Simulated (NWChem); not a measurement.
**Excited-state calculation, with input and output: CH5N (charge +1) (part 1 of 2)**

CH5N, charge +1, multiplicity 2, computed with EOM-CCSD/4-31G, UHF (NWChem 7.3.0).

The geometry comes from this level: GFN2-xTB.

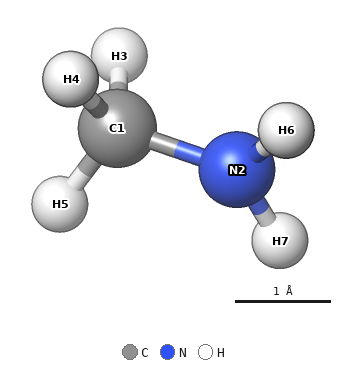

Fig. 1: The input geometry (ball-and-stick view, seen at a tilt; atoms are numbered from 1 in the order of the input).

## The input
```
start sp
memory total 2200 mb
charge 1
geometry units au noautoz
 C     -0.87411172    -0.26202942    -0.53925225
 N      1.30778496     0.42630332     0.67693769
 H     -2.09387324    -1.50242676     0.66569382
 H     -0.50735367    -1.40856406    -2.22687216
 H     -2.12826625     1.36506256    -0.87004881
 H      2.94213350    -0.54856860     0.42637891
 H      1.35366751     1.93024185     1.86716279
end
basis
 C library 4-31G
 N library 4-31G
 H library 4-31G
end
scf
 doublet
 uhf
 maxiter 60
 level pcg 0.3 0.3 0.0
 direct
 noprint "final vectors analysis"
end
tce
 scf
 ccsd
 freeze core 2
 maxiter 100
 nroots 2
end
task tce
```

Hardware: 1 thread of Intel Xeon @ 2.60GHz (Ice Lake), 24 GiB of memory available, shared host.

Command:
```bash
nwchem sp.nw > sp.out
```

## Output
```
Northwest Computational Chemistry Package (NWChem) 7.3.0
             --------------------------------------------------------

           Job information
           ---------------

    nwchem branch   = 7.3.0
    use scalapack   = T
    input           = sp.nw
    prefix          = sp.
    data base       = ./sp.db
    status          = startup
    nproc           =        1

           Memory information
           ------------------

    heap     =     72089600 doubles =      550.0 Mbytes
    stack    =     72089597 doubles =      550.0 Mbytes
    global   =    144179200 doubles =     1100.0 Mbytes (distinct from heap & stack)
    total    =    288358397 doubles =     2200.0 Mbytes
    verify   = yes
    hardfail = no

           Directory information
           ---------------------

  0 permanent = .
  0 scratch   = .

                                NWChem Input Module
                                -------------------

 C1  symmetry detected

                             Geometry "geometry" -> ""
                             -------------------------

 Output coordinates in a.u. (scale by  1.000000000 to convert to a.u.)

  No.       Tag          Charge          X              Y              Z
 ---- ---------------- ---------- -------------- -------------- --------------
    1 C                    6.0000    -0.00898203    -1.27512005     0.03337022
    2 N                    7.0000    -0.00076272     1.31575475     0.00348303
    3 H                    1.0000     0.17820121    -2.08928726    -1.91095305
    4 H                    1.0000    -1.80149591    -2.04933612     0.72950065
    5 H                    1.0000     1.67709938    -2.04877982     0.97588721
    6 H                    1.0000    -1.63613110     2.32046369    -0.01601881
    7 H                    1.0000     1.64155762     2.30737652    -0.00301848

      Atomic Mass
      -----------

      C                 12.000000
      N                 14.003070
      H                  1.007825

 Effective nuclear repulsion energy (a.u.)      42.9581027822

            Nuclear Dipole moment (a.u.)
            ----------------------------
        X                 Y               Z
 ---------------- ---------------- ----------------
     0.0000000000     0.0000000000    -0.0000000000

            XYZ format geometry
            -------------------
     7
 geometry
 C                    -0.00475309    -0.67476452     0.01765876
 N                    -0.00040361     0.69626748     0.00184314
 H                     0.09430002    -1.10560328    -1.01123288
 H                    -0.95331065    -1.08446205     0.38603515
 H                     0.88748284    -1.08416767     0.51641731
 H                    -0.86580335     1.22793659    -0.00847679
 H                     0.86867495     1.22101116    -0.00159731

 ==============================================================================
                                internuclear distances
 ------------------------------------------------------------------------------
       center one      |      center two      | atomic units |       a.u.
 ------------------------------------------------------------------------------
    2 N                |   1 C                |     2.59106  |     2.59106
    3 H                |   1 C                |     2.11620  |     2.11620
    4 H                |   1 C                |     2.07295  |     2.07295
    5 H                |   1 C                |     2.08081  |     2.08081
    6 H                |   2 N                |     1.91944  |     1.91944
    7 H                |   2 N                |     1.91848  |     1.91848
 ------------------------------------------------------------------------------
                         number of included internuclear distances:          6
 ==============================================================================

 ==============================================================================
                                 internuclear angles
 ------------------------------------------------------------------------------
        center 1       |       center 2       |       center 3       |  degrees
 ------------------------------------------------------------------------------
    2 N                |   1 C                |   3 H                |   111.95
    2 N                |   1 C                |   4 H                |   112.34
    2 N                |   1 C                |   5 H                |   111.99
    3 H                |   1 C                |   4 H                |   103.97
    3 H                |   1 C                |   5 H                |   101.62
    4 H                |   1 C                |   5 H                |   114.19
    1 C                |   2 N                |   6 H                |   121.39
    1 C                |   2 N                |   7 H                |   121.31
    6 H                |   2 N                |   7 H                |   117.31
 ------------------------------------------------------------------------------
                            number of included internuclear angles:          9
 ==============================================================================

                      Basis "ao basis" -> "" (cartesian)
                      -----
  [basis functions not shown]

 Summary of "ao basis" -> "" (cartesian)
 ------------------------------------------------------------------------------
       Tag                 Description            Shells   Functions and Types
 ---------------- ------------------------------  ------  ---------------------
 C                           4-31G                   5        9   3s2p
 N                           4-31G                   5        9   3s2p
 H                           4-31G                   2        2   2s

                                 NWChem SCF Module
                                 -----------------

  ao basis        = "ao basis"
  functions       =    28
  atoms           =     7
  alpha electrons =     9
  beta  electrons =     8
  charge          =   1.00
  wavefunction    = UHF
  input vectors   = atomic
  output vectors  = ./sp.movecs
  use symmetry    = F
  symmetry adapt  = F

 Summary of "ao basis" -> "ao basis" (cartesian)
 ------------------------------------------------------------------------------
       Tag                 Description            Shells   Functions and Types
 ---------------- ------------------------------  ------  ---------------------
 C                           4-31G                   5        9   3s2p
 N                           4-31G                   5        9   3s2p
 H                           4-31G                   2        2   2s

 Forming initial guess at       0.0s

      Superposition of Atomic Density Guess
      -------------------------------------

 Sum of atomic energies:         -94.34466465

 Renormalizing density from      18.00 to     17

      Non-variational initial energy
      ------------------------------

 Total energy =     -91.730994
 1-e energy   =    -199.294555
 2-e energy   =      64.605458
 HOMO         =      -0.667622
 LUMO         =      -0.181257

 Starting SCF solution at       0.1s

 ----------------------------------------------
         Quadratically convergent UHF

 Convergence threshold     :          1.000E-04
 Maximum no. of iterations :           60
 Integral*density screening:          1.000E-07

 PCG initial level shift   :              0.300
 PCG change shift at maxg  :              0.300
 PCG final level shift     :              0.000
 NR  initial level shift   :              0.000
 NR  change shift at maxg  :              0.000
 NR  final level shift     :              0.000
 NR  enabled at maxg       :              0.100
 ----------------------------------------------

              iter       energy          gnorm     gmax       time
             ----- ------------------- --------- --------- --------
                 1      -94.6635830044  9.50D-01  2.34D-01      0.1
                 2      -94.7728421172  2.32D-01  6.14D-02      0.2
                 3      -94.7901958137  7.61D-02  3.79D-02      0.3
                 4      -94.7924617991  5.81D-03  2.10D-03      0.4
                 5      -94.7924752964  3.44D-05  1.87D-05      0.6

       Final UHF  results
       ------------------

         Total SCF energy =    -94.792475296448
      One electron energy =   -207.177117426569
      Two electron energy =     69.426539347961
 Nuclear repulsion energy =     42.958102782160

                       Sz =      0.5000
                 Sz(Sz+1) =      0.7500
                      S^2 =      0.7643

        Time for solution =      0.5s

          Final alpha eigenvalues
          -----------------------

              1
    1  -15.9420
    2  -11.4867
    3   -1.5934
    4   -1.2105
    5   -1.0571
    6   -0.9504
    7   -0.9391
    8   -0.8006
    9   -0.7347
   10   -0.0398
   11    0.0191
   12    0.0563
   13    0.0935
   14    0.1287
   15    0.1794
   16    0.5868
   17    0.5977
   18    0.6227
   19    0.7099

          Final beta eigenvalues
          ----------------------

              1
    1  -15.9057
    2  -11.4902
    3   -1.4871
    4   -1.1831
    5   -1.0293
    6   -0.9208
    7   -0.7985
    8   -0.7949
    9   -0.2046
   10   -0.0237
   11    0.0255
   12    0.0626
   13    0.1063
   14    0.1327
   15    0.1922
   16    0.5975
   17    0.6208
   18    0.6364
   19    0.7509

 center of mass
 --------------
 x =  -0.00189323 y =   0.04997710 z =   0.00717912

 moments of inertia (a.u.)
 ------------------
          72.519159446802           0.000000000000           0.000000000000
           0.000000000000          16.740653227220           0.000000000000
           0.000000000000           0.000000000000          78.882491602552

  Mulliken analysis of the total density
  --------------------------------------

    Atom       Charge   Shell Charges
 -----------   ------   -------------------------------------------------------
    1 C    6     6.39   2.00  0.56  1.94  0.81  1.08
    2 N    7     7.46   2.00  0.73  2.31  0.95  1.47
    3 H    1     0.69   0.49  0.20
    4 H    1     0.71   0.51  0.20
    5 H    1     0.71   0.51  0.20
    6 H    1     0.52   0.48  0.04
    7 H    1     0.52   0.48  0.04

  Mulliken analysis of the alpha density
  --------------------------------------
```

The NWChem run behind this (7 atoms in its input) needed 3.9 s of wall time on one thread of Intel Xeon at 2.6 GHz (Ice Lake). The machine was shared, so the time is rough.
